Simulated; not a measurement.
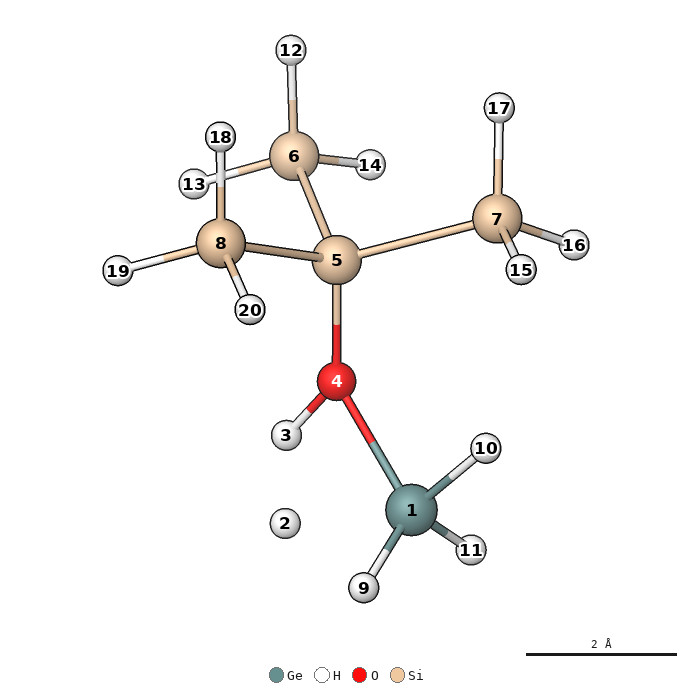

Simulated data, not a measurement (program: the program).

The atoms are numbered. Geometry: start.

Question: What is the geometry at Si5?

Answer: Si5 has 4 neighbours (O4 at 1.72, Si6 at 2.35, Si7 at 2.35, Si8 at 2.35 Å); the arrangement is tetrahedral.

Question: Describe the coordination of atom 7.

Answer: Si7 has 4 neighbours (Si5 at 2.35, H15 at 1.49, H16 at 1.49, H17 at 1.50 Å); the arrangement is tetrahedral.

Question: How are the neighbours of atom 6 arranged?

Answer: Si6 has 4 neighbours (Si5 at 2.35, H12 at 1.50, H13 at 1.50, H14 at 1.50 Å); the arrangement is tetrahedral.

Question: What is the geometry at Si8?

Answer: Si8 has 4 neighbours (Si5 at 2.35, H18 at 1.50, H19 at 1.50, H20 at 1.50 Å); the arrangement is tetrahedral.

Question: What is the dihedral angle Ge1–O4–Si5–Si7?

Answer: 26° in size, that is syn (eclipsed).

The PBE0-D4/def2-SVP run behind this (20 atoms in its input) took 3.5 min of wall time on one NVIDIA H100 GPU, with 4 threads of AMD EPYC 7R13. The host and GPU were shared, and the program was a development build.
